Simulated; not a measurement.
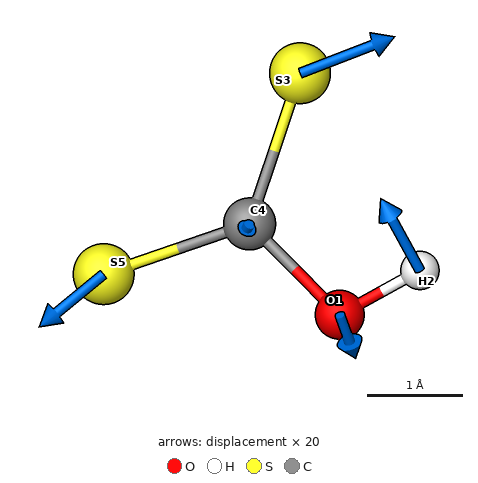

A relaxation of CHOS2 (charge −1) (coarse preliminary run). The starting structure is drawn; blue arrows show the displacements, 20 times their true length. The two geometries are superimposed by the best rigid fit.

A ball-and-stick model, seen at a tilt.

Computed with RKS PBE-D4/def2-SVPD. Settings: force threshold 0.03 eV/Å; at most 250 steps.

What did the optimiser do to the structure, and how much energy did it gain?

Answer. The energy falls by 1.71 kcal/mol in 4 accepted moves (5 points after the start). Largest force component: 1.4 eV/Å at the start, 0.0093 eV/Å at the end. The line search rejected the trial step at point 2 of the run, counted from 0. The largest move after the best rigid fit is that of S3, 0.055 Å. Largest moves by element: S 0.055 Å, H 0.047 Å, O 0.031 Å, C 0.012 Å. Some distances before and after: S3–C4 1.675 → 1.718 Å, C4–S5 1.657 → 1.690 Å, O1–C4 1.362 → 1.382 Å, O1–H2 0.973 → 0.984 Å. Bond angles that change, for instance: H2–O1–C4 106.7° → 102.8°.

The run behind this (5 atoms in its input) took 11 s of wall time on 2 threads of Arm Neoverse V1. Launch command: `dft run in.yaml --threads 2 --pin off --events-out ev --progress --plain --max-ram 5222MiB`. The host was shared, so the time is rough. The program was a development build.
